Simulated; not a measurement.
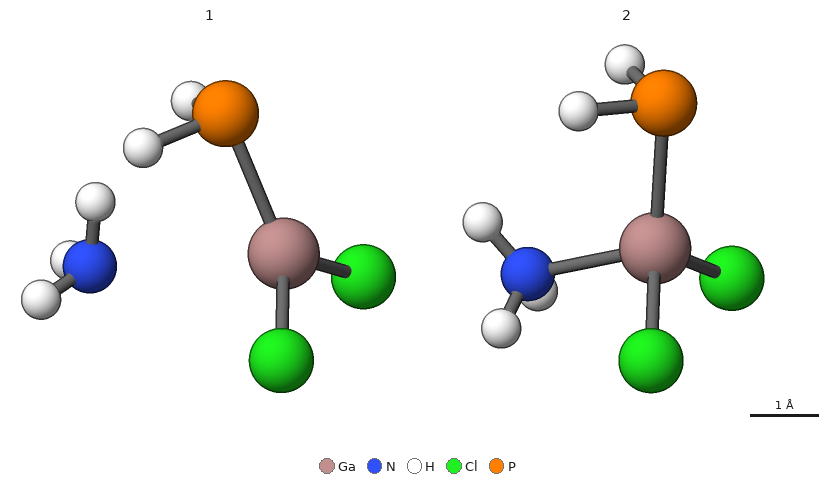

Two geometries of GaPNH5Cl2, drawn at one scale. One is the start of a relaxation, the other its converged end. A ball-and-stick model, seen at a tilt.

All numbers below come from RKS PBE0/def2-SVP. Settings: no spin polarisation; force threshold 0.03 eV/Å; at most 50 steps.

Q: Which geometry has the lower energy?

A: Structure 2 is the relaxed one. The run was meant to prepare an end point of a later path (reaction) calculation, from a guessed geometry; whether the relaxed structure still is that end point isn't judged here. The atom that moves furthest after the best rigid fit is an H atom (0.88 Å). Largest moves by element: H 0.88 Å, Cl 0.78 Å, Ga 0.72 Å, P 0.39 Å, N 0.34 Å. Some distances before and after: Ga–N 3.110 → 2.105 Å, Cl–Ga 2.149 → 2.191 Å, Ga–P 2.296 → 2.321 Å, H–N 1.038 → 1.020 Å. New bonds form, among them: Ga–N (3.11 → 2.11 Å). Among the angles between lasting bonds that change: Cl–Ga–P 121.8° → 117.9°, Cl–Ga–P 120.9° → 117.9°, Cl–Ga–Cl 116.4° → 113.4°. After 9 geometry steps the energy has fallen by 103.0 kJ/mol. The largest force component goes from 0.95 to 0.0058 eV/Å. The run took 27 s on 4 threads of Arm Neoverse V1, with other jobs on the host, peak memory 0.36 GiB.
